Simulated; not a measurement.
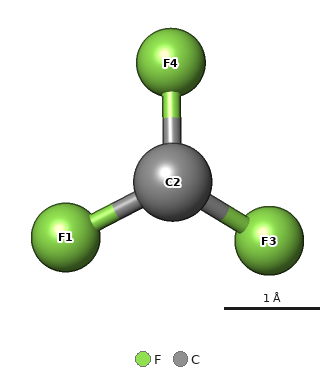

*The structure as given in the input (ball-and-stick view, seen on its broad side; atoms are numbered from 1 in the order of the input).*

# Run report: CF3, geometry relaxation

The run: geometry relaxation of CF3, multiplicity 2. Method and program: wB97X-V/def2-SVP, UKS.

Figures and captions count atoms from 1; the log counts them from 0 in places.

Input:
```yaml
crystal:
  periodic: [false, false, false]
  atoms:
    - {symbol: F, position_ang: [2.076690, -0.384510, -0.999750]}
    - {symbol: C, position_ang: [0.777760, -0.429490, -0.791080]}
    - {symbol: F, position_ang: [0.159870, 0.303300, -1.706270]}
    - {symbol: F, position_ang: [0.367380, -1.682330, -0.915040]}
basis:
  gaussian:
    orbitals: def2-SVP
hamiltonian:
  xc: {name: wB97X-V}
relax: {}
magnetization:
  spin_polarized: true
  initial_magnetization: 1
```

Hardware: 8 threads of Arm Neoverse V2, 24 GiB of memory available, shared host.

Command:
```bash
dft run molecule.yaml --threads 8 --pin off --max-ram 17400MiB --events-out events.jsonl --progress --plain --runs-dir runs
```

Log:
```
The last accepted step is kept in runs//last_step.txt (removed where the run ends without a failure and the disk answers)
Functional definition: wB97X-V
  name "wB97X-V"
  parameter omega = 0.3/bohr
  parameter cx = 0.167
  parameter cx1 = 0.603
  parameter cx2 = 1.194
  parameter css0 = 0.556
  parameter css1 = -0.257
  parameter cos0 = 1.219
  parameter cos1 = -1.850
  parameter b = 6.0
  parameter c = 0.01
  exchange = spin_sum(e_x_unif_sr(omega)*poly(b97_u_x, 1 - cx, cx1, cx2)) + cx*exact_x_sr(omega) + exact_x_lr(omega)
  correlation = spin_sum(e_c_pw_same_spin*poly(b97_u_same, css0, css1))
      + integral(e_c_pw_opposite_spin*poly(b97_u_opposite, cos0, cos1)) + vv10(b, c)
590 factors; integrals over basis functions are off by at most 3.1e-4 eV
136 factors; integrals over basis functions are off by at most 5.7e-7 eV
mean field evaluation 1: about -9173.0303 eV, gradient 2.6e1 eV
mean field evaluation 2: about -9173.2697 eV, gradient 2.7e1 eV
mean field evaluation 4: about -9175.3822 eV, gradient 5.2e-1 eV
mean field evaluation 8: about -9175.4077 eV, gradient 4.5e-2 eV
mean field evaluation 16: about -9175.4077 eV, gradient 1.1e-5 eV
mean field -9175.40773019 eV, -337.1900147697 hartree, gradient 1.1e-5 eV, S^2 0.751616; 0 other end points of the search recorded, 0 dependent functions left out
the calculation of the forces begins
reference -9175.40772995 eV, -337.1900147608 hartree; 17, 16 occupied and 39, 40 virtual orbitals, 590 factors
relax step   1: F+E_penalty+E_count = -9175.40773019 eV  Δ(F+E_penalty+E_count) = +0.000e0 eV  max|allowed force component| = 1.631e0 eV/Å  Δτ_max = 0.0000 Å  (27 SCF iters, accepted)
these checks for a lower state are left out or cut short: starts, cluster_reference, orbital_swaps, neighbouring_geometries, increment
590 factors; integrals over basis functions are off by at most 3.1e-4 eV
136 factors; integrals over basis functions are off by at most 5.7e-7 eV
mean field -9175.45912387 eV, -337.1919034526 hartree, gradient 1.9e-5 eV, S^2 0.751572; 0 other end points of the search recorded, 0 dependent functions left out
the calculation of the forces begins
reference -9175.45912364 eV, -337.1919034441 hartree; 17, 16 occupied and 39, 40 virtual orbitals, 590 factors
relax step   2: F+E_penalty+E_count = -9175.45912387 eV  Δ(F+E_penalty+E_count) = -5.139e-2 eV  max|allowed force component| = 2.268e-1 eV/Å  Δτ_max = 0.0456 Å  (28 SCF iters, accepted)
these checks for a lower state are left out or cut short: starts, cluster_reference, orbital_swaps, neighbouring_geometries, increment
590 factors; integrals over basis functions are off by at most 3.1e-4 eV
136 factors; integrals over basis functions are off by at most 5.7e-7 eV
mean field -9175.46057645 eV, -337.1919568339 hartree, gradient 1.2e-5 eV, S^2 0.751566; 0 other end points of the search recorded, 0 dependent functions left out
the calculation of the forces begins
reference -9175.46057622 eV, -337.1919568254 hartree; 17, 16 occupied and 39, 40 virtual orbitals, 590 factors
relax step   3: F+E_penalty+E_count = -9175.46057645 eV  Δ(F+E_penalty+E_count) = -1.453e-3 eV  max|allowed force component| = 9.941e-2 eV/Å  Δτ_max = 0.0038 Å  (25 SCF iters, accepted)
these checks for a lower state are left out or cut short: starts, cluster_reference, orbital_swaps, neighbouring_geometries, increment
590 factors; integrals over basis functions are off by at most 3.1e-4 eV
136 factors; integrals over basis functions are off by at most 5.7e-7 eV
mean field evaluation 32: about -9175.4606 eV, gradient 2.4e-1 eV
mean field -9175.46087836 eV, -337.1919679290 hartree, gradient 1.5e-5 eV, S^2 0.751561; 0 other end points of the search recorded, 0 dependent functions left out
the calculation of the forces begins
reference -9175.46087813 eV, -337.1919679207 hartree; 17, 16 occupied and 39, 40 virtual orbitals, 590 factors
relax step   4: F+E_penalty+E_count = -9175.46087836 eV  Δ(F+E_penalty+E_count) = -3.019e-4 eV  max|allowed force component| = 1.634e-2 eV/Å  Δτ_max = 0.0023 Å  (25 SCF iters, accepted)
these checks for a lower state are left out or cut short: starts, cluster_reference, orbital_swaps, neighbouring_geometries, increment
590 factors; integrals over basis functions are off by at most 3.1e-4 eV
136 factors; integrals over basis functions are off by at most 5.7e-7 eV
mean field -9175.46080184 eV, -337.1919651168 hartree, gradient 2.2e-5 eV, S^2 0.751562; 0 other end points of the search recorded, 0 dependent functions left out
the calculation of the forces begins
reference -9175.46080161 eV, -337.1919651084 hartree; 17, 16 occupied and 39, 40 virtual orbitals, 590 factors
relax step   5: F+E_penalty+E_count = -9175.46080184 eV  Δ(F+E_penalty+E_count) = +7.652e-5 eV  max|allowed force component| = 5.011e-2 eV/Å  Δτ_max = 0.0018 Å  (24 SCF iters, rejected (line search))
these checks for a lower state are left out or cut short: starts, cluster_reference, orbital_swaps, neighbouring_geometries, increment
590 factors; integrals over basis functions are off by at most 3.1e-4 eV
136 factors; integrals over basis functions are off by at most 5.7e-7 eV
mean field -9175.46088789 eV, -337.1919682791 hartree, gradient 4.0e-5 eV, S^2 0.751561; 0 other end points of the search recorded, 0 dependent functions left out
the calculation of the forces begins
reference -9175.46088766 eV, -337.1919682707 hartree; 17, 16 occupied and 39, 40 virtual orbitals, 590 factors
relax step   6: F+E_penalty+E_count = -9175.46088789 eV  Δ(F+E_penalty+E_count) = -9.525e-6 eV  max|allowed force component| = 3.549e-3 eV/Å  Δτ_max = 0.0004 Å  (21 SCF iters, accepted)
```

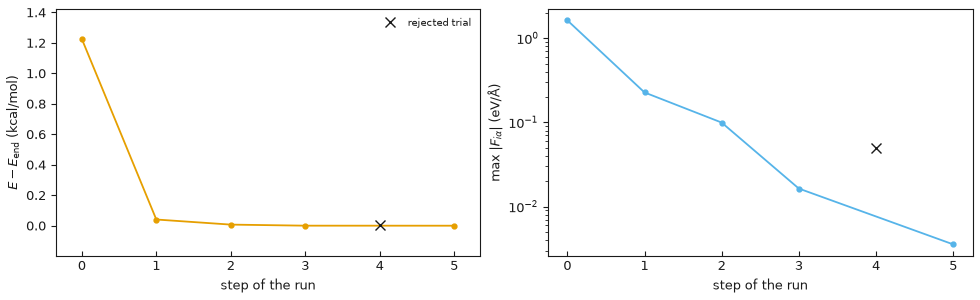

*Progress of the relaxation, step by step (the first geometry is step 0 here and step 1 in the log).*

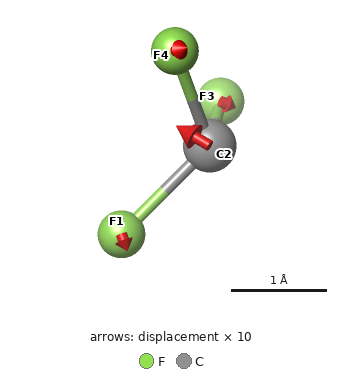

*The starting structure with the displacements as red arrows, magnified 10 times (ball-and-stick view, seen at a tilt). The two geometries are laid on each other by the best rigid fit.*

Over 5 geometry steps the energy falls by 1.23 kcal/mol. Largest force component: 1.6 eV/Å at the start, 0.0035 eV/Å at the end. The line search rejected the trial step at point 4 (counted from 0) and went back. The largest move after the best rigid fit is that of C2, 0.044 Å. By element the largest moves are C 0.044 Å, F 0.022 Å. Among the contacts that change: C2–F3 1.325 → 1.316 Å, C2–F4 1.324 → 1.316 Å. Among the angles that change: F3–C2–F4 108.3° → 111.3°. (Atoms are counted from 1 in the order of the input.)

```
590 factors; integrals over basis functions are off by at most 3.1e-4 eV
136 factors; integrals over basis functions are off by at most 5.7e-7 eV
mean field -9175.46088789 eV, -337.1919682791 hartree, gradient 4.0e-5 eV, S^2 0.751561; 1 other end points of the search recorded, 0 dependent functions left out
the calculation of the forces begins
reference -9175.46088766 eV, -337.1919682707 hartree; 17, 16 occupied and 39, 40 virtual orbitals, 590 factors
Total energy: -9175.46088766 eV, -337.1919682707 hartree
Atom 0 at     2.086830    -0.374899    -0.986359 Å, force     0.000478     0.001001     0.000908 eV/Å
Atom 1 at     0.781913    -0.446404    -0.831006 Å, force    -0.000400    -0.002816    -0.003549 eV/Å
Atom 2 at     0.153683     0.319344    -1.697658 Å, force     0.000160     0.000419     0.001299 eV/Å
Atom 3 at     0.359274    -1.691071    -0.897117 Å, force    -0.000238     0.001396     0.001342 eV/Å
Dipole moment:    -0.010029     0.016189     0.043112 e Å
```

Trajectory as extended XYZ (Å, eV, eV/Å), 6 frames, from step=1 to step=6:
```
4
Properties=species:S:1:pos:R:3:forces:R:3 step=1 energy=-9175.40773
F     2.0767   -0.3845   -0.9998    0.1659   0.2691   0.4796
C     0.7778   -0.4295   -0.7911    0.0244  -0.6667  -1.6315
F     0.1599    0.3033   -1.7063   -0.0589   0.2777   0.5522
F     0.3674   -1.6823   -0.9150   -0.1314   0.1199   0.5997
4
Properties=species:S:1:pos:R:3:forces:R:3 step=2 energy=-9175.45912
F     2.0905   -0.3749   -0.9841   -0.1077  -0.0080  -0.0523
C     0.7848   -0.4463   -0.8329   -0.1769  -0.0516  -0.0617
F     0.1492    0.3227   -1.6993    0.1793  -0.1672   0.1377
F     0.3572   -1.6945   -0.8959    0.1052   0.2268  -0.0237
4
Properties=species:S:1:pos:R:3:forces:R:3 step=3 energy=-9175.46058
F     2.0879   -0.3753   -0.9857   -0.0208   0.0075  -0.0115
C     0.7833   -0.4457   -0.8306   -0.0994  -0.0472  -0.0746
F     0.1518    0.3200   -1.6986    0.0777  -0.0581   0.0750
F     0.3586   -1.6920   -0.8973    0.0425   0.0978   0.0111
4
Properties=species:S:1:pos:R:3:forces:R:3 step=4 energy=-9175.46088
F     2.0872   -0.3748   -0.9862   -0.0127  -0.0015  -0.0030
C     0.7819   -0.4465   -0.8314    0.0144   0.0010   0.0163
F     0.1535    0.3190   -1.6974   -0.0030   0.0125  -0.0131
F     0.3590   -1.6908   -0.8972    0.0013  -0.0120  -0.0003
4
Properties=species:S:1:pos:R:3:forces:R:3 step=5 energy=-9175.46080 accepted=F
F     2.0857   -0.3751   -0.9872    0.0205   0.0075   0.0228
C     0.7812   -0.4462   -0.8298    0.0166  -0.0114  -0.0501
F     0.1547    0.3196   -1.6980   -0.0194  -0.0025   0.0164
F     0.3601   -1.6913   -0.8972   -0.0177   0.0064   0.0109
4
Properties=species:S:1:pos:R:3:forces:R:3 step=6 energy=-9175.46089
F     2.0868   -0.3749   -0.9864    0.0005   0.0010   0.0009
C     0.7819   -0.4464   -0.8310   -0.0004  -0.0028  -0.0035
F     0.1537    0.3193   -1.6977    0.0002   0.0004   0.0013
F     0.3593   -1.6911   -0.8971   -0.0002   0.0014   0.0013
```

Results in brief:

```json
{"quantity": "outcome", "value": "converged"}
{"quantity": "total energy", "value": "−337.191968 hartree"}
{"quantity": "basis functions", "value": "56"}
{"quantity": "largest force", "value": "0.005 eV/Å"}
{"quantity": "⟨S²⟩", "value": "0.752"}
{"quantity": "SCF solution under orbital rotations", "value": "stable"}
{"quantity": "dipole moment", "value": "0.23 D"}
{"quantity": "wall time", "value": "6.6 s (CPU time 41 s)"}
{"quantity": "peak memory", "value": "0.2 GiB"}
```
